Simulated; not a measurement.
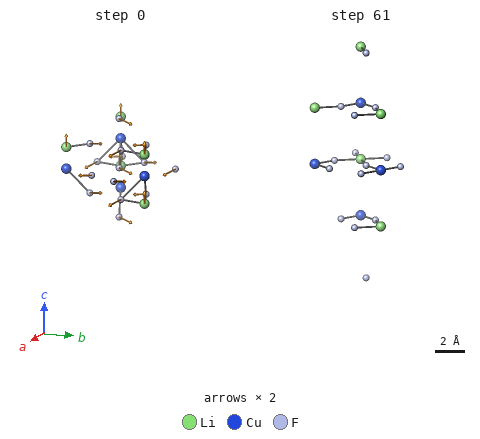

The structure of crystalline LiCuF4 (built on the WOF4-79 type type) before (left) and after (right) a relaxation, at one scale. The orange arrows give the displacements (the part carried along by the change of the cell is left out), magnified 2 times.

Style: ball-and-stick. Shown: the atoms within 4.2 Å of the atom that moves most (axes of the conventional cell (2 times the calculation's cell)), slightly off an axis. Lengths and directions refer to the drawn axes.

The calculation used an electronic-structure code, DFT, PBEsol, plane waves, PAW.

The input:
```yaml
crystal:
  lattice:
    - [-2.99139205, 2.99139205, 1.80826622]
    - [2.99139205, -2.99139205, 1.80826622]
    - [2.99139205, 2.99139205, -1.80826622]
  atoms:
    - { symbol: Li, position: [0.00141683, 0.00141683, 0.0] }
    - { symbol: Cu, position: [0.44065974, 0.44065974, 0.0] }
    - { symbol: F, position: [0.65621466, 0.83951932, 0.64722577] }
    - { symbol: F, position: [0.00898889, 0.65621466, 0.81669534] }
    - { symbol: F, position: [0.83951932, 0.19229355, 0.18330466] }
    - { symbol: F, position: [0.19229355, 0.00898889, 0.35277423] }
kpoints:
  mp_grid: { grid: [8, 8, 8] }
hamiltonian:
  xc: pbesol
scf:
  occupations: { method: fermi_dirac, width: 0.03 }
relax:
  f_tol: 0.01
  cell: {}
  max_steps: 120
```

Launched with:
```bash
dft run input.yaml --threads 2 --pin off --max-ram 2211MiB --backend cpu --events-out ev --progress --plain --runs-dir out
```

### Describe what moved and what it gained.

The run was cut off at its time limit before the relaxation converged, so the last structure is only a point on the way. After 51 accepted moves (61 points after the start) the energy has fallen by 1480 meV per atom. Largest force component: 5.5 eV/Å at the start, 0.0039 eV/Å at the end. The pressure goes from 5.94 to 0.00 GPa. The SCF was repeated 10 times at an unchanged geometry on a basis and grid sized afresh for the cell, which shifted the energy by 103 meV per atom at most. The largest moves relative to the cell, 0.67 Å, are those of F3, F4, F5 and F6. F5 goes roughly along [1 2 0]. Largest moves by element: F 0.67 Å, Li 0.51 Å, Cu 0.01 Å. The drawn cell changes as follows: a = b 5.983 → 5.050 Å (−15.6 %), c 3.617 → 8.250 Å (+128.1 %); the volume changes by +62.6 %. Among the contacts that change: Li1–Cu2 1.589 → 4.124 Å, Cu2–F3 2.426 → 4.546 Å, Li1–Cu2 (another image) 2.028 → 4.127 Å, Cu2–F3 (another image) 2.846 → 1.748 Å. New bonds form: Cu2–F3 (2.85 → 1.75 Å), Cu2–F4 (2.85 → 1.75 Å), Cu2–F5 (2.85 → 1.75 Å), Cu2–F6 (2.85 → 1.75 Å). Among the angles between lasting bonds that change: F3–Li1–F6 161.2° → 179.9°. The space group (tolerance 0.01 Å) goes from I4 (No. 79) to I4/m (No. 87).

Timing: the PBEsol relaxation behind this (6 atoms in its input) was stopped at its time limit after 9.3 min of wall time on 2 threads of Intel Xeon at 2.7 GHz, with a peak memory of 0.55 GiB. The host was shared with other jobs. The program was a development build.
